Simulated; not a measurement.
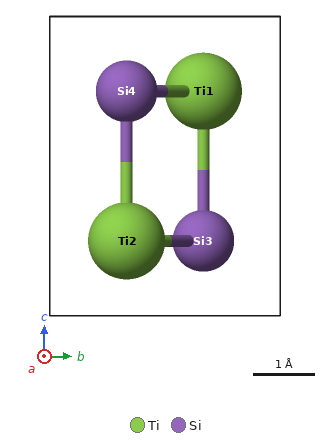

Figure 1. The structure (ball-and-stick view of the cell of the calculation, along the a axis; atoms are numbered from 1 in the order of the input). Near neighbours in the crystal (not all of them lie inside the picture): Ti has 5 Si at 2.47 to 2.53 Å; Si has 5 Ti at 2.47 to 2.53 Å.

## Run report: TiSi, single-point calculation

- system: TiSi (P6₃/mmc, 4 atoms in the cell)
- method: DFT, r2SCAN, plane waves, PAW, Ueff = 1 eV on Ti d, no spin polarisation

The structure was made by swapping elements on the sites of another compound; it need not be a known phase. Figures and captions count atoms from 1; the log counts them from 0 in places.

Input
```yaml
crystal:
  lattice:
    - [4.3891074653, 0.0, 0.0]
    - [-2.1945537326, 3.8010785649, 0.0]
    - [0.0, 0.0, 4.9357134323]
  atoms:
    - { symbol: Ti, position: [0.3333333333, 0.6666666667, 0.75] }
    - { symbol: Ti, position: [0.6666666667, 0.3333333333, 0.25] }
    - { symbol: Si, position: [0.3333333333, 0.6666666667, 0.25] }
    - { symbol: Si, position: [0.6666666667, 0.3333333333, 0.75] }
basis:
  ecutwfc: 500
kpoints:
  mp_grid: { grid: [12, 12, 10] }
hamiltonian:
  xc: r2scan
  hubbard: { sites: [{ species: Ti, l: d, u_eff: 1.0 }], double_counting: fll }
scf:
  occupations: { method: gaussian, width: 0.1 }
output:
  forces: true
  eigenvalues: true
  stress: true
```

Machine: 1 thread of Intel Xeon (Granite Rapids), 32 GiB of memory available, shared host.

Run as:
```bash
dft run input.yaml --threads 1 --pin off --max-ram 3072MiB --backend cpu --events-out ev --progress --plain --runs-dir out
```

Output
```
Ti: projections on atomic orbitals take those of the free atom [Ne] 3s2 3p6 3d2 4s2, of charge +0.00 (hamiltonian.pseudopotentials.projection_atoms); the dataset's partial waves leave at most 4.1e-7 of an orbital's norm unspanned inside its sphere
Si: projections on atomic orbitals take those of the free atom [Ne] 3s2 3p2, of charge +0.00 (hamiltonian.pseudopotentials.projection_atoms); the dataset's partial waves leave at most 6.1e-8 of an orbital's norm unspanned inside its sphere
Engine: dft, x86_64-unknown-linux-gnu
Pseudopotentials: kind: paw
Pseudopotential: Ti, paw, valence charge 12, recommended cutoff 500 eV (meta_gga), Ti.paw
Pseudopotential: Si, paw, valence charge 4, recommended cutoff 500 eV (meta_gga), Si.paw
Functional definition: r2SCAN
  parameter k0 = 0.174
  parameter k1 = 0.065
  parameter a1 = 4.9479
  exchange = r2scan_x(k0 = k0, k1 = k1, a1 = a1)
  correlation = r2scan_c
Crystal: 4 atoms, lattice volume = 82.344 Å³
Basis set: ecut = 500 eV, 2021 PW (Γ), exchange–correlation on 144×144×144 points (64 copies of the dense FFT grid, shifted against one another)
Bands: 20, of which v1, the nominal top of the filled ones, is band 16 counted from 1 (15 counted from 0)
Symmetry: 24 space group operations
Space group: P63/mmc (ITA 194), of the structure as read, at distance tolerance 4.4e-5 Å
k-points: 114 of 1440
Non-local potential: Ti, projectors of the file, l = 0: 3, l = 1: 2, l = 2: 3, l = 3: 1
Non-local potential: Si, projectors of the file, l = 0: 2, l = 1: 2, l = 2: 2
PAW form: soft (Blöchl's): semilocal exchange-correlation on the pseudo side does not see the compensation charge
PAW frozen core: Ti, regenerated for the run's functional (the file was generated under x = pbe(κ = 0.804, μ = 0.2195149727645171), c = pbe(β = 0.06672455060314922))
PAW frozen core: Si, regenerated for the run's functional (the file was generated under x = pbe(κ = 0.804, μ = 0.2195149727645171), c = pbe(β = 0.06672455060314922))
PAW one-centre angular grid: Ti, 590 points (default); XC on 160 Gauss nodes
PAW one-centre angular grid: Si, 302 points (default); XC on 160 Gauss nodes
Initial density: superposition of atomic densities (chi_scale 0.1, normalization cell, long waves of neutral atoms under a Hubbard term (reshape's long-wave potential 0.00 eV rms, cloud 2.71 Å wide))
Initial wavefunctions: pseudopotential atomic-orbital guess
Functional: x = r2scan, c = r2scan; τ floored in thin density (d = 2e-4 eV/Å³)
SCF iter   1: F=—  HF=-6285.707353 eV  |F-HF|=—  |Δ(HF+E_count)|=         —  Δρ=5.92e-2  dr2=3.74e0  dr2_τ=8.29e-2  ethr=3.10e-3  ⟨swp⟩=5.5  Hψ=11340  notcnv=0
preconditioner: auto → Kerker (q_TF=auto, 2.331 Å⁻¹)  [metal: Δε(μ)=0.007 eV  Ē_g=5.206 eV  σ=0.100 eV  W_gap=0.04  n_scr=20 (ndim 8)  ℏωp=16.4 eV  f_vac=0.000  D(μ)=0.42/eV (n_scr^D=0)]
SCF iter   2: F=—  HF=-6285.314559 eV  |F-HF|=—  |Δ(HF+E_count)|=   3.93e-1  Δρ=2.70e-2  dr2=7.58e-1  dr2_τ=4.75e-2  ethr=3.10e-3  ⟨swp⟩=3.0  Hψ=5674  notcnv=0
SCF iter   3: F=—  HF=-6285.356002 eV  |F-HF|=—  |Δ(HF+E_count)|=   4.14e-2  Δρ=1.63e-2  dr2=3.44e-1  dr2_τ=3.69e-3  ethr=2.37e-3  ⟨swp⟩=2.1  Hψ=2758  notcnv=0
SCF iter   4: F=—  HF=-6285.381995 eV  |F-HF|=—  |Δ(HF+E_count)|=   2.60e-2  Δρ=4.07e-3  dr2=3.47e-2  dr2_τ=4.16e-4  ethr=1.07e-3  ⟨swp⟩=2.1  Hψ=3618  notcnv=0
SCF iter   5: F=—  HF=-6285.385850 eV  |F-HF|=—  |Δ(HF+E_count)|=   3.85e-3  Δρ=1.72e-3  dr2=2.88e-3  dr2_τ=9.55e-5  ethr=1.09e-4  ⟨swp⟩=2.0  Hψ=3368  notcnv=0
SCF iter   6: F=—  HF=-6285.387410 eV  |F-HF|=—  |Δ(HF+E_count)|=   1.56e-3  Δρ=6.53e-4  dr2=5.27e-4  dr2_τ=1.37e-5  ethr=8.99e-6  ⟨swp⟩=2.0  Hψ=3204  notcnv=0
SCF iter   7: F=—  HF=-6285.387420 eV  |F-HF|=—  |Δ(HF+E_count)|=   9.33e-6  Δρ=9.75e-5  dr2=9.35e-6  dr2_τ=4.16e-7  ethr=1.65e-6  ⟨swp⟩=2.0  Hψ=3043  notcnv=0
SCF iter   8: F=—  HF=-6285.387425 eV  |F-HF|=—  |Δ(HF+E_count)|=   5.11e-6  Δρ=2.73e-5  dr2=7.11e-7  dr2_τ=1.65e-8  ethr=2.92e-8  ⟨swp⟩=2.0  Hψ=3013  notcnv=0
SCF iter   9: F=-6285.387425 eV  HF=-6285.387425 eV  |F-HF|=1.18e-8  |Δ(HF+E_count)|=   1.99e-8  Δρ=4.72e-6  dr2=2.26e-8  dr2_τ=1.35e-9  ethr=3.13e-10  ⟨swp⟩=6.7  Hψ=11077  notcnv=0
SCF 1 converged in 9 iterations: F = -6285.387425 eV  dr2 = 2.26e-8
  greatest PAW one-centre occupation: 1.000 electrons in one spin orbital (limit 2), on the Ti atom at site 1 (counted from 0), in its partial waves of l = 1
SCF converged after 9 iterations
Free energy (F): -6285.387425 eV
Harris-Foulkes:  -6285.387425 eV  (|F-HF|=1.18e-8)
Internal energy: -6285.383825 eV  (E = F + TS)
E sigma→0 (E₀):  -6285.385625 eV
Entropy (-TS):   -0.003600 eV (-0.900 meV/atom)
Fermi energy:    7.947388 eV
--- Per-component energies (eV) ---
  E_band       = -451.897316
  E_kinetic    = 624.087031
  E_local      = -2417.675588  (includes V_loc(G=0)·N_el)
  E_nonlocal   = 66.852295
  E_hartree    = 990.583271
  E_xc         = -288.800504
  E_vxc        = -364.802084  (∫ρ·V_xc dr)
  E_hubbard    = 1.913313  (on-site DFT+U / exact-exchange correction)
  E_vhub       = 1.009097  (the Hubbard potential's part of the band-sum identity)
  E_paw        = -3152.275772  (= ΣΔE_a)
  E_vpaw       = -364.647940  (= ΣTr[D̂ρ^β])
  E_aug_tail   = 0.000195  (compensation charges beyond the density's cutoff)
  E_vtau       = 22.119117  (kinetic-family band-sum trace: ∫τ·v_τ [+ j·A + Jᵃ·Aᵃ] dr)
  E_ewald      = -2109.408286
  E_core_change = -0.659780  (= ΣΔE_core)
  E_smearing   = -0.003600  (= −TS)
  E_closure    = -0.000000  (closes the sum)
  Σ components = -6285.387425   (vs F -6285.387425, Δ=0.00e0)
--- Forces (eV/Å), atoms counted from 1 ---
  atom   1  Ti    -0.00000000    -0.00000000     0.00000000
  atom   2  Ti     0.00000000     0.00000000    -0.00000000
  atom   3  Si     0.00000000     0.00000000    -0.00000000
  atom   4  Si    -0.00000000     0.00000000     0.00000000
  max |Σ_I F_I| component: 6.94e-18 eV/Å
--- Stress (GPa, compression-positive) ---
        1.262837       0.000000      -0.000000
        0.000000       1.262837      -0.000000
       -0.000000      -0.000000       0.292289
  P = ⅓ Tr σ = 0.9393 GPa (9.393 kbar)
--- Band table (eV; the first three rows and the last of 114) ---
  k-point 0: bands = ["-51.5036", "-51.4919", "-26.8352", "-26.8352", "-26.8004", "-26.8004", "-26.5231", "-26.4416", "-1.6442", "1.3784", "5.4650", "6.0355", "6.0355", "6.7139", "6.7139", "8.2455", "8.2455", "8.4227", "10.0555", "10.0555"]
  k-point 1: bands = ["-51.5033", "-51.4922", "-26.8344", "-26.8344", "-26.8013", "-26.8013", "-26.5215", "-26.4440", "-1.5763", "1.3272", "5.3763", "6.0241", "6.0241", "6.6325", "6.6325", "8.2530", "8.3750", "8.3750", "10.0864", "10.0864"]
  k-point 2: bands = ["-51.5024", "-51.4930", "-26.8319", "-26.8319", "-26.8037", "-26.8037", "-26.5166", "-26.4507", "-1.3759", "1.1526", "5.2300", "5.9978", "5.9978", "6.4545", "6.4545", "7.7915", "8.6914", "8.6914", "10.1491", "10.1491"]
  k-point 113: bands = ["-51.4971", "-51.4971", "-26.8288", "-26.8288", "-26.8223", "-26.8223", "-26.4807", "-26.4807", "1.0122", "1.0122", "4.1738", "4.1738", "5.6969", "5.6969", "6.9664", "6.9664", "8.4844", "8.4844", "9.8838", "9.8838"]
Occupation matrices written to [file]
```

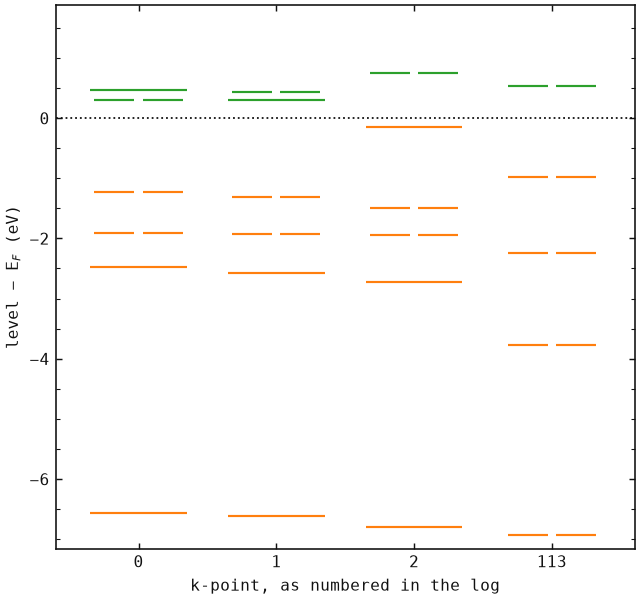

Figure 2. Kohn–Sham levels near the Fermi level (dotted) at the few k-points that the log prints; levels within 0.02 eV of each other stand side by side. The system is metallic on the full mesh.

Results in brief

```tsv
quantity	value
outcome	converged
space group (tolerance 0.01 Å)	P6₃/mmc (194)
electrons treated	32
free energy	−6285.3874 eV
Fermi energy	7.947 eV
gap on the k-point mesh	none (metallic)
pressure	0.94 GPa
largest force (length of the vector)	under 0.001 eV/Å
wall time	14 s
peak memory	0.95 GiB
```

Remarks

Settings chosen away from the usual ones: hamiltonian.hubbard set to {"sites": [{"species": "Ti", "l": "d", "u_eff": 1.0}], "double_counting": "fll"}.
